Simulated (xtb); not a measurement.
# Run report: CH$_{9}$B$_{2}$Si (charge −1), energy and gradient calculation

The run: energy and gradient calculation of CH$_{9}$B$_{2}$Si, charge −1, multiplicity 3. Method and program: GFN1-xTB (xtb 6.7.1).

The geometry is that of the parent species in another charge or spin state. The geometry comes from this level: GFN2-xTB.

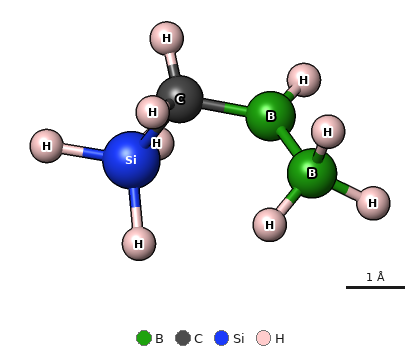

*The input geometry (ball-and-stick view, seen at a tilt).*

The input (struc.tmol)
```
$coord
     -1.882261706433      2.950542781946     -1.895244124910  b
     -1.528523873165      1.062989842363      0.624289922531  b
      1.175598622130      0.042443248759      1.532378914459  c
      1.648767146475     -3.298327977922      0.442687241955  si
     -0.265128575285      2.663531178138     -3.555935443231  h
     -1.638279166483      5.151015470505     -1.121212304263  h
     -3.978610485526      2.854488003031     -2.912275827922  h
     -3.186078246119      0.412394932177      2.038069625409  h
      2.722849681190      1.175863183787      0.760633662423  h
      1.380652803913      0.079557469847      3.598907815305  h
      1.591149396935     -3.666805674963     -2.303670632225  h
     -0.180298769551     -5.102657378976      1.534476510457  h
      4.140182069181     -4.325053975953      1.256894640011  h
$end
```

File .CHRG
```
-1
```

File .UHF
```
2
```

Run on 1 thread of AMD EPYC (Zen 5), 450 GiB of memory available, shared host.

Launched with:
```bash
xtb struc.tmol --gfn 1 --grad --parallel 1 > xtb.out 2> xtb.err
```

What the program printed
```
* xtb version 6.7.1
   ID    Z sym.   atoms
    1    5 b      1, 2
    2    6 c      3
    3   14 si     4
    4    1 h      5-13

           -------------------------------------------------
          |                Calculation Setup                |
           -------------------------------------------------

          program call               : xtb struc.tmol --gfn 1 --grad --parallel 1
          coordinate file            : struc.tmol
          omp threads                :                     1

           -------------------------------------------------
          |                 G F N 1 - x T B                 |
           -------------------------------------------------

      * Hamiltonian:
        H0-scaling (s, p, d)           1.850000    2.250000    2.000000
        zeta-weighting                 0.000000
      * Dispersion:
        s8                             2.400000
        a1                             0.630000
        a2                             5.000000
        s9                             0.000000
      * Repulsion:
        kExp                           1.500000
        rExp                           1.000000
      * Coulomb:
        alpha                          2.000000
        third order                    atomic
        anisotropic                    false
      * Halogen bond correction:
        rad-scale                      1.300000
        damping                        0.440000

          ...................................................
          :                      SETUP                      :
          :.................................................:
          :  # basis functions                  40          :
          :  # atomic orbitals                  39          :
          :  # shells                           27          :
          :  # electrons                        24          :
          :  # halogen bonds                     0          :
          :  max. iterations                   250          :
          :  Hamiltonian                  GFN1-xTB          :
          :  restarted?                      false          :
          :  GBSA solvation                  false          :
          :  PC potential                    false          :
          :  electronic temp.          300.0000000     K    :
          :  accuracy                    1.0000000          :
          :  -> integral cutoff          0.2500000E+02      :
          :  -> integral neglect         0.1000000E-07      :
          :  -> SCF convergence          0.1000000E-05 Eh   :
          :  -> wf. convergence          0.2000000E-04 e    :
          :  Broyden damping             0.4000000          :
          :  net charge                         -1          :
          :  unpaired electrons                  2          :
          ...................................................

 iter      E             dE          RMSdq      gap      omega  full diag
   1    -11.7593513 -0.117594E+02  0.792E+00    1.24       0.0  T
   2    -11.7959991 -0.366478E-01  0.490E+00    1.20       1.0  T
   3    -11.7965853 -0.586278E-03  0.791E-01    1.46       1.0  T
   4    -11.7984248 -0.183942E-02  0.192E-01    1.32       1.0  T
   5    -11.7985685 -0.143728E-03  0.276E-02    1.33       1.0  T
   6    -11.7985729 -0.439816E-05  0.553E-03    1.32       5.0  T
   7    -11.7985731 -0.175375E-06  0.250E-03    1.32      11.1  T
   8    -11.7985731 -0.171630E-07  0.523E-04    1.32      53.0  T
   9    -11.7985731 -0.115115E-09  0.148E-04    1.32     187.6  T
  10    -11.7985731 -0.719709E-10  0.147E-05    1.32    1886.1  T

   *** convergence criteria satisfied after 10 iterations ***

         #    Occupation            Energy/Eh            Energy/eV
      -------------------------------------------------------------
         1        2.0000           -0.4665645             -12.6959
       ...           ...                  ...                  ...
         7        2.0000           -0.3095019              -8.4220
         8        2.0000           -0.2893381              -7.8733
         9        2.0000           -0.2672209              -7.2715
        10        2.0000           -0.2466908              -6.7128
        11        1.9999           -0.2345930              -6.3836
        12        1.0001           -0.2162533              -5.8846
        13        1.0000           -0.0679752              -1.8497 (HOMO)
        14                         -0.0194903              -0.5304 (LUMO)
        15                         -0.0019236              -0.0523
        16                          0.0154255               0.4197
        17                          0.0706431               1.9223
        18                          0.0768198               2.0904
       ...                                ...                  ...
        39                          1.5602175              42.4557
      -------------------------------------------------------------
                  HL-Gap            0.0484849 Eh            1.3193 eV
             Fermi-level           -0.1345780 Eh           -3.6621 eV

 transition dipole moment (au) for excitation:          12          13
     X       Y       Z
  -0.1698  -0.1201  -0.1235  total (au/Debye):    0.242   0.615
 dE (eV)             :    4.035
 oscillator strength :  0.81782E-02

 SCC (total)                   0 d,  0 h,  0 min,  0.011 sec
 SCC setup                      ...        0 min,  0.000 sec (  0.948%)
 Dispersion                     ...        0 min,  0.000 sec (  0.552%)
 classical contributions        ...        0 min,  0.000 sec (  0.228%)
 integral evaluation            ...        0 min,  0.002 sec ( 19.011%)
 iterations                     ...        0 min,  0.003 sec ( 22.993%)
 molecular gradient             ...        0 min,  0.004 sec ( 32.649%)
 printout                       ...        0 min,  0.003 sec ( 23.481%)

         :::::::::::::::::::::::::::::::::::::::::::::::::::::
         ::                     SUMMARY                     ::
         :::::::::::::::::::::::::::::::::::::::::::::::::::::
         :: total energy             -11.672867468371 Eh    ::
         :: gradient norm              0.073821530786 Eh/a0 ::
         :: HOMO-LUMO gap              1.319341278436 eV    ::
         ::.................................................::
         :: SCC energy               -11.798573090779 Eh    ::
         :: -> electrostatic           0.094051272053 Eh    ::
         :: repulsion energy           0.129750111742 Eh    ::
         :: dispersion energy         -0.004044489333 Eh    ::
         :: halogen bond corr.         0.000000000000 Eh    ::
         :: add. restraining           0.000000000000 Eh    ::
         :: total charge              -0.999999999810 e     ::
         :::::::::::::::::::::::::::::::::::::::::::::::::::::

           -------------------------------------------------
          |                Property Printout                |
           -------------------------------------------------

    * Orbital Energies and Occupations

         #    Occupation            Energy/Eh            Energy/eV
      -------------------------------------------------------------
         1        2.0000           -0.4665645             -12.6959
         2        2.0000           -0.4228907             -11.5074
         3        2.0000           -0.3724719             -10.1355
         4        2.0000           -0.3538094              -9.6276
         5        2.0000           -0.3394610              -9.2372
         6        2.0000           -0.3121821              -8.4949
         7        2.0000           -0.3095019              -8.4220
         8        2.0000           -0.2893381              -7.8733
         9        2.0000           -0.2672209              -7.2715
        10        2.0000           -0.2466908              -6.7128
        11        1.9999           -0.2345930              -6.3836
        12        1.0001           -0.2162533              -5.8846
        13        1.0000           -0.0679752              -1.8497 (HOMO)
        14                         -0.0194903              -0.5304 (LUMO)
        15                         -0.0019236              -0.0523
        16                          0.0154255               0.4197
        17                          0.0706431               1.9223
        18                          0.0768198               2.0904
        19                          0.0926698               2.5217
        20                          0.0950998               2.5878
        21                          0.1085065               2.9526
        22                          0.1167396               3.1766
        23                          0.1270342               3.4568
        24                          0.1366135               3.7174
       ...                                ...                  ...
        39                          1.5602175              42.4557
      -------------------------------------------------------------
                  HL-Gap            0.0484849 Eh            1.3193 eV
             Fermi-level           -0.1345780 Eh           -3.6621 eV

  Mulliken/CM5 charges         n(s)   n(p)   n(d)
     1b    -0.01127 -0.28800   0.933  2.078  0.000
     2b    -0.05881 -0.24534   1.012  2.047  0.000
     3c    -0.13791 -0.14214   1.032  3.106  0.000
     4si    0.00015 -0.29126   1.247  2.157  0.596
     5h    -0.13517 -0.04034   1.135  0.000  0.000
     6h    -0.13846 -0.04375   1.138  0.000  0.000
     7h    -0.14728 -0.05250   1.147  0.000  0.000
     8h    -0.09853  0.00541   1.099  0.000  0.000
     9h     0.02065  0.08397   0.979  0.000  0.000
    10h     0.01001  0.07132   0.990  0.000  0.000
    11h    -0.08549 -0.00107   1.085  0.000  0.000
    12h    -0.09836 -0.01616   1.098  0.000  0.000
    13h    -0.11953 -0.04015   1.120  0.000  0.000

Wiberg/Mayer (AO) data.
largest (>0.10) Wiberg bond orders for each atom

 ---------------------------------------------------------------------------
     #   Z sym  total        # sym  WBO       # sym  WBO       # sym  WBO
 ---------------------------------------------------------------------------
     1   5 b    3.512 --     7 h    0.930     5 h    0.925     6 h    0.888
                             2 b    0.682
     2   5 b    3.069 --     3 c    0.922     8 h    0.903     1 b    0.682
                             4 si   0.371
     3   6 c    3.955 --     4 si   1.094     2 b    0.922     9 h    0.919
                            10 h    0.913
     4  14 si   4.470 --     3 c    1.094    11 h    0.947    12 h    0.945
                            13 h    0.935     2 b    0.371
     5   1 h    0.988 --     1 b    0.925
     6   1 h    0.997 --     1 b    0.888
     7   1 h    0.990 --     1 b    0.930
     8   1 h    0.988 --     2 b    0.903
     9   1 h    1.026 --     3 c    0.919
    10   1 h    1.036 --     3 c    0.913
    11   1 h    0.990 --     4 si   0.947
    12   1 h    0.987 --     4 si   0.945
    13   1 h    0.984 --     4 si   0.935
 ---------------------------------------------------------------------------

Topologies differ in total number of bonds
Writing topology from bond orders to xtbtopo.mol

 dipole moment from electron density (au)
     X       Y       Z
   0.8387  -0.3311   0.6879  total (Debye):    2.883

           -------------------------------------------------
          | TOTAL ENERGY              -11.672867468371 Eh   |
          | GRADIENT NORM               0.073821530786 Eh/α |
          | HOMO-LUMO GAP               1.319341278436 eV   |
           -------------------------------------------------

------------------------------------------------------------------------
------------------------------------------------------------------------
 total:
 *  cpu-time:     0 d,  0 h,  0 min,  0.017 sec
 * ratio c/w:     1.000 speedup
 SCF:
 *  cpu-time:     0 d,  0 h,  0 min,  0.011 sec
 * ratio c/w:     1.000 speedup
```

Standard error
```
normal termination of xtb
```

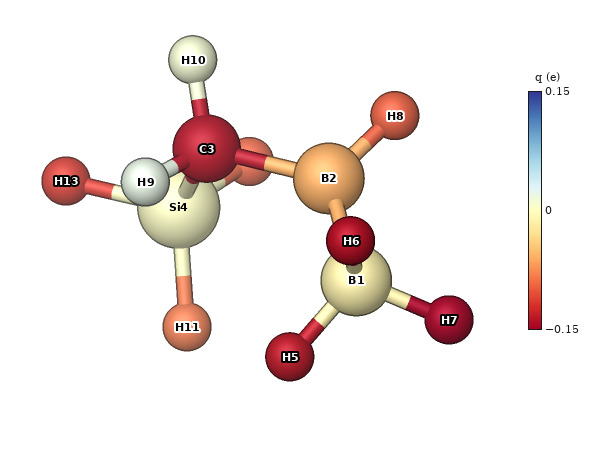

*Mulliken charges, as the colour of each atom (ball-and-stick view, seen at a tilt; atoms are numbered from 1 in the order of the input).*

By element: B −0.06 to −0.01, C −0.14, Si 0.00 and H −0.15 to +0.02 e.

Summary

| quantity | value |
| --- | --- |
| outcome | converged |
| electrons treated | 24 |
| total energy | −11.672867 hartree |
| dispersion energy | −0.004044 hartree |
| basis functions | 40 |
| largest force | 2.442 eV/Å |
| peak memory | 0.068 GiB |
